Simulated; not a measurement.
# CaScAuC6N6: the cost of one run

Program: an electronic-structure code. Level of theory: DFT PBE, scalar-relativistic, plane waves, PAW. These are calculated values, not measurements.

**1. Starting point**

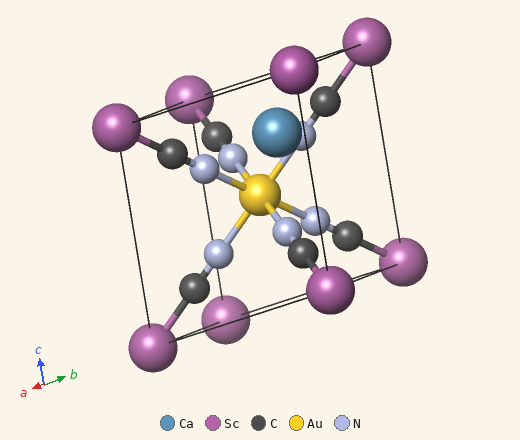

The starting structure, seen slightly off an axis (calcium blue, scandium pink, carbon dark grey, gold amber, nitrogen light blue). Atoms on the faces are drawn again on the opposite ones.

Structure file:

```
CELL_PARAMETERS angstrom
0.00000 5.19950 5.19950
5.19950 0.00000 5.19950
5.19950 5.19950 0.00000
ATOMIC_POSITIONS crystal
Ca 0.75000 0.75000 0.75000
Sc 0.00000 0.00000 0.00000
C 0.80556 0.19444 0.19444
C 0.19444 0.19444 0.80556
C 0.80556 0.19444 0.80556
C 0.19444 0.80556 0.80556
C 0.80556 0.80556 0.19444
C 0.19444 0.80556 0.19444
Au 0.50000 0.50000 0.50000
N 0.69305 0.30695 0.30695
N 0.30695 0.30695 0.69305
N 0.69305 0.30695 0.69305
N 0.30695 0.69305 0.69305
N 0.69305 0.69305 0.30695
N 0.30695 0.69305 0.30695
```

The cell is invented: cyanide-bridged rock-salt net of two metals, 1 guest cations a cell (F-43m, No. 216). Its size is a rough estimate.

**2. A first look at the guess**

The input, input.yaml:

```yaml
crystal:
  lattice:
    - [0.0, 5.1995, 5.1995]
    - [5.1995, 0.0, 5.1995]
    - [5.1995, 5.1995, 0.0]
  atoms:
    - { symbol: Ca, position: [0.75, 0.75, 0.75] }
    - { symbol: Sc, position: [0.0, 0.0, 0.0] }
    - { symbol: C, position: [0.80555823, 0.19444177, 0.19444177] }
    - { symbol: C, position: [0.19444177, 0.19444177, 0.80555823] }
    - { symbol: C, position: [0.80555823, 0.19444177, 0.80555823] }
    - { symbol: C, position: [0.19444177, 0.80555823, 0.80555823] }
    - { symbol: C, position: [0.80555823, 0.80555823, 0.19444177] }
    - { symbol: C, position: [0.19444177, 0.80555823, 0.19444177] }
    - { symbol: Au, position: [0.5, 0.5, 0.5] }
    - { symbol: "N", position: [0.69304741, 0.30695259, 0.30695259] }
    - { symbol: "N", position: [0.30695259, 0.30695259, 0.69304741] }
    - { symbol: "N", position: [0.69304741, 0.30695259, 0.69304741] }
    - { symbol: "N", position: [0.30695259, 0.69304741, 0.69304741] }
    - { symbol: "N", position: [0.69304741, 0.69304741, 0.30695259] }
    - { symbol: "N", position: [0.30695259, 0.69304741, 0.30695259] }
basis:
  ecutwfc: 420
kpoints:
  mp_grid: { grid: [4, 4, 4] }
hamiltonian:
  xc: pbe
scf:
  occupations: { method: gaussian, width: 0.1 }
  lower_state_search: "off"
output:
  forces: true
  stress: true
  eigenvalues: true
```

The run is started by

```sh
$ dft run input.yaml --threads 1 --pin off --max-ram 2560MiB --backend cpu --events-out ev --progress --plain --runs-dir out
```

**Question.** How long does this run take on 1 thread of Intel Xeon Platinum 8488C (Sapphire Rapids), shared host, and how much memory does it need?

About 12 s, with a peak of 0.6 GiB.
